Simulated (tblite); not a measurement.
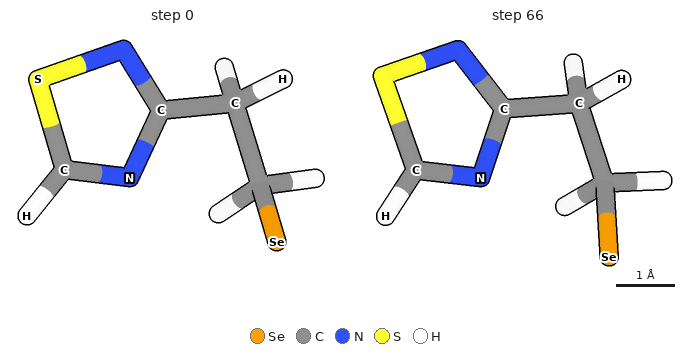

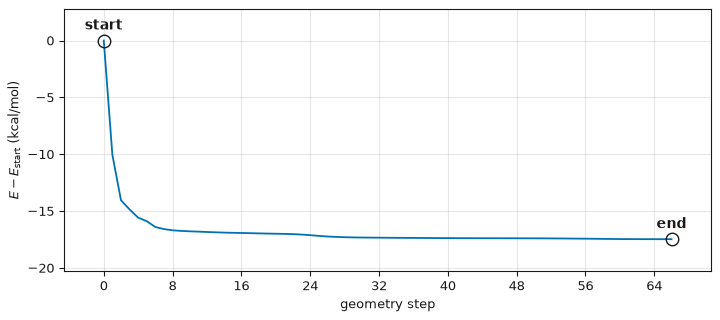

First and last geometry of a relaxation of C$_{4}$H$_{5}$N$_{2}$SSe (multiplicity 2), with the history of the run. The picture is a stick view, seen at a tilt.

These are results of GFN2-xTB geometry optimisation, gas phase in tblite, not measurements. 

Question: Read the history and describe the run.

Answer: It converged. After 66 geometry steps the energy has fallen by 17.5 kcal/mol. The atom that moves furthest after the best rigid fit is the Se atom (0.40 Å). Largest moves by element: Se 0.40 Å, H 0.33 Å, N 0.33 Å, S 0.31 Å, C 0.16 Å. Some distances before and after: N–S 1.802 → 1.632 Å, N–Se 2.775 → 2.613 Å, C–S 1.657 → 1.723 Å, C–N 1.338 → 1.292 Å. Among the angles between lasting bonds that change: S–C–H 116.7° → 124.1°, Se–C–H 114.5° → 107.6°, C–C–H 104.8° → 110.9°.

Time and hardware: the GFN2-xTB geometry optimisation behind this (13 atoms in its input) took 0.46 s of wall time on one thread of Arm Neoverse V1, with a peak memory of 0.17 GiB. The host was shared with other jobs, which can slow a run.
